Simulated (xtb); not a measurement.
# GFN2-xTB run of C4H10As+ (SMILES C=CC[AsH2+]C)

What is the energy change on altering one bond length of C4H10As+ at GFN2-xTB? 

Program for the calculation: xtb 6.7.1.

4 further runs of the same task are left out: 4 set aside as unsound or not needed.

### 1 Starting point

C4H10As+: 15 atoms, total charge +1, spin state singlet. SMILES: `C=CC[AsH2+]C`. Geometry: a GFN2-xTB relaxation, a rough one for these elements and not checked as a minimum. This is one conformer, not always the lowest.

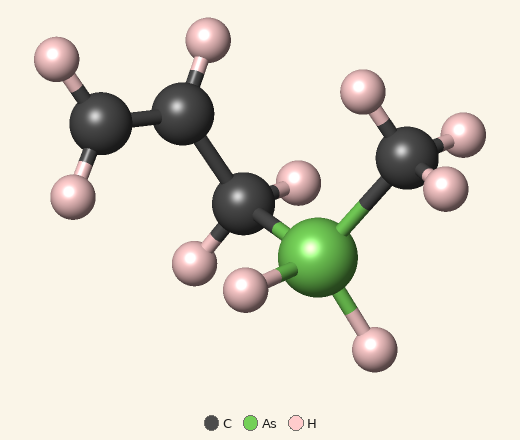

Viewed from a chosen angle; carbon dark grey, arsenic green, hydrogen pink.

### 2 Energy and forces at GFN2-xTB

The input, geom.xyz:

```xyz
15

C      0.48662     1.11441     1.93647
C     -0.58888     0.78368     1.24071
C     -0.85335    -0.63382     0.79340
As     0.38576    -1.05624    -0.67013
C      0.17362     0.14584    -2.16943
H      1.22260     0.37588     2.23116
H      0.65008     2.12098     2.27953
H     -1.33298     1.52523     0.98462
H     -0.68085    -1.34750     1.60673
H     -1.87697    -0.76121     0.42164
H      1.76474    -0.95210    -0.17837
H      0.26626    -2.45139    -1.12262
H      0.32864     1.17474    -1.82760
H      0.89565    -0.09000    -2.95578
H     -0.84094     0.05148    -2.57032
```

Run with:

```
xtb geom.xyz --grad -c 1 --json | tee geom.out
```

The program printed, cut to the lines that bear on the results:

```text
* xtb version 6.7.1
[...]
          :  # basis functions                  36          :
[...]
          :  # electrons                        30          :
[...]
          :  Hamiltonian                  GFN2-xTB          :
[...]
          :  net charge                          1          :
          :  unpaired electrons                  0          :
[...]
   *** convergence criteria satisfied after 13 iterations ***
[...]
         ::                     SUMMARY                     ::
         :::::::::::::::::::::::::::::::::::::::::::::::::::::
         :: total energy             -15.537545653243 Eh    ::
         :: gradient norm              0.000521784216 Eh/a0 ::
         :: HOMO-LUMO gap              5.017606363870 eV    ::
         ::.................................................::
         :: SCC energy               -15.767348538469 Eh    ::
         :: -> isotropic ES            0.094541479299 Eh    ::
         :: -> anisotropic ES         -0.010480542170 Eh    ::
         :: -> anisotropic XC          0.012113324333 Eh    ::
         :: -> dispersion             -0.007979189662 Eh    ::
         :: repulsion energy           0.229802885227 Eh    ::
         :: add. restraining           0.000000000000 Eh    ::
         :: total charge               1.000000000000 e     ::
         :::::::::::::::::::::::::::::::::::::::::::::::::::::
[...]
        15        2.0000           -0.5696958             -15.5022 (HOMO)
        16                         -0.3853021             -10.4846 (LUMO)
[...]
     #   Z          covCN         q      C6AA      α(0)
     1   6 C        2.837    -0.079    29.964     8.971
     2   6 C        2.985    -0.028    28.703     8.788
     3   6 C        3.749    -0.054    21.616     6.631
     4  33 As       3.897     0.130   210.453    26.584
     5   6 C        3.694    -0.120    22.995     6.861
     6   1 H        0.925     0.077     2.009     2.217
     7   1 H        0.926     0.094     1.840     2.121
     8   1 H        0.925     0.086     1.916     2.164
     9   1 H        0.925     0.129     1.543     1.943
    10   1 H        0.925     0.117     1.640     2.002
    11   1 H        0.974     0.117     1.630     1.995
    12   1 H        0.974     0.119     1.614     1.985
    13   1 H        0.925     0.137     1.485     1.906
    14   1 H        0.925     0.139     1.469     1.895
[...]
     #   Z sym  total        # sym  WBO       # sym  WBO       # sym  WBO
 ---------------------------------------------------------------------------
     1   6 C    3.986 --     2 C    1.954     7 H    0.966     6 H    0.948
     2   6 C    3.982 --     1 C    1.954     3 C    0.988     8 H    0.953
     3   6 C    3.977 --     4 As   1.014     2 C    0.988    10 H    0.915
                             9 H    0.910
     4  33 As   4.348 --     5 C    1.117     3 C    1.014    11 H    0.880
                            12 H    0.870
     5   6 C    3.981 --     4 As   1.117    14 H    0.918    15 H    0.914
                            13 H    0.912
     6   1 H    0.994 --     1 C    0.948
     7   1 H    0.991 --     1 C    0.966
     8   1 H    0.993 --     2 C    0.953
     9   1 H    0.983 --     3 C    0.910
    10   1 H    0.986 --     3 C    0.915
[...]
molecular dipole:
                 x           y           z       tot (Debye)
 q only:        0.153      -0.723      -0.937
   full:        0.266      -1.096      -1.064       3.942
molecular quadrupole (traceless):
[...]
          | TOTAL ENERGY              -15.537545653243 Eh   |
          | GRADIENT NORM               0.000521784216 Eh/α |
          | HOMO-LUMO GAP               5.017606363870 eV   |
           -------------------------------------------------
[...]
```

Standard error:

```text
normal termination of xtb
```

Run time: 0.034 s. Hardware: 1 thread of Intel Xeon 6975P-C (Granite Rapids), shared host.

### 3 The distorted shape

The input, in.coord:

```
$coord angs
     0.5822200     2.2305330     2.2984630  C
    -0.4932800     1.8998030     1.6027030  C
    -0.7577500     0.4823030     1.1553930  C
     0.4813600     0.0598830    -0.3081370  As
     0.2692200     1.2619630    -1.8074370  C
     1.3182000     1.4920030     2.5931530  H
     0.7456800     3.2371030     2.6415230  H
    -1.2373800     2.6413530     1.3466130  H
    -0.5852500    -0.2313770     1.9687230  H
    -1.7813700     0.3549130     0.7836330  H
     1.8603400     0.1640230     0.1836230  H
     0.2662600    -2.4513900    -1.1226200  H
     0.4242400     2.2908630    -1.4656070  H
     0.9912500     1.0261230    -2.5937870  H
    -0.7453400     1.1676030    -2.2083270  H
$end
```

Run with:

```
xtb --json --grad --chrg 1 -- in.coord > xtb.out 2> xtb.err
```

The program printed, cut to the lines that bear on the results:

```text
* xtb version 6.7.1
[...]
          :  # basis functions                  36          :
[...]
          :  # electrons                        30          :
[...]
          :  Hamiltonian                  GFN2-xTB          :
[...]
          :  net charge                          1          :
          :  unpaired electrons                  0          :
[...]
   *** convergence criteria satisfied after 14 iterations ***
[...]
         ::                     SUMMARY                     ::
         :::::::::::::::::::::::::::::::::::::::::::::::::::::
         :: total energy             -15.451682790449 Eh    ::
         :: gradient norm              0.055291169774 Eh/a0 ::
         :: HOMO-LUMO gap              1.517972610045 eV    ::
         ::.................................................::
         :: SCC energy               -15.674504782272 Eh    ::
         :: -> isotropic ES            0.089642557029 Eh    ::
         :: -> anisotropic ES         -0.010384398431 Eh    ::
         :: -> anisotropic XC          0.013648223847 Eh    ::
         :: -> dispersion             -0.008048664672 Eh    ::
         :: repulsion energy           0.222821991824 Eh    ::
         :: add. restraining           0.000000000000 Eh    ::
         :: total charge               1.000000000000 e     ::
         :::::::::::::::::::::::::::::::::::::::::::::::::::::
[...]
        15        2.0000           -0.5727109             -15.5843 (HOMO)
        16                         -0.5169265             -14.0663 (LUMO)
[...]
molecular dipole:
                 x           y           z       tot (Debye)
 q only:        0.379       1.042      -0.175
   full:        0.470       1.516      -0.027       4.034
molecular quadrupole (traceless):
[...]
          | TOTAL ENERGY              -15.451682790449 Eh   |
          | GRADIENT NORM               0.055291169774 Eh/α |
          | HOMO-LUMO GAP               1.517972610045 eV   |
           -------------------------------------------------
[...]
```

Standard error:

```text
normal termination of xtb
```

Wall time 0.034 s (1 thread of Intel Xeon 6975P-C (Granite Rapids), shared host).

### 4 Outcome

At GFN2-xTB:

| quantity | value |
| --- | --- |
| first shape: total energy | -15.53755 Eh |
| first shape: HOMO energy | -15.50 eV |
| first shape: LUMO energy | -10.48 eV |
| first shape: HOMO–LUMO gap | 5.02 eV |
| first shape: dispersion energy | -20.95 kJ/mol |
| first shape: largest force on an atom | 0.014 eV/Å |
| first shape: mean polarisability (D4 model) | 78.0 bohr³ |
| distorted shape: total energy | -15.45168 Eh |
| distorted shape: HOMO energy | -15.58 eV |
| distorted shape: LUMO energy | -14.07 eV |
| distorted shape: HOMO–LUMO gap | 1.52 eV |
| distorted shape: dispersion energy | -21.13 kJ/mol |
| distorted shape: largest force on an atom | 1.964 eV/Å |
| distorted shape: mean polarisability (D4 model) | 79.7 bohr³ |
| energy change with the As4–H12 bond stretched from 1.472 to 2.649 Å | 2.336 eV |

**Reading.** With the As4–H12 bond stretched from 1.472 to 2.649 Å the energy rises by 2.34 eV (225 kJ/mol). Mulliken charges (first shape) run from -0.12 on C5 to +0.14 on H14.
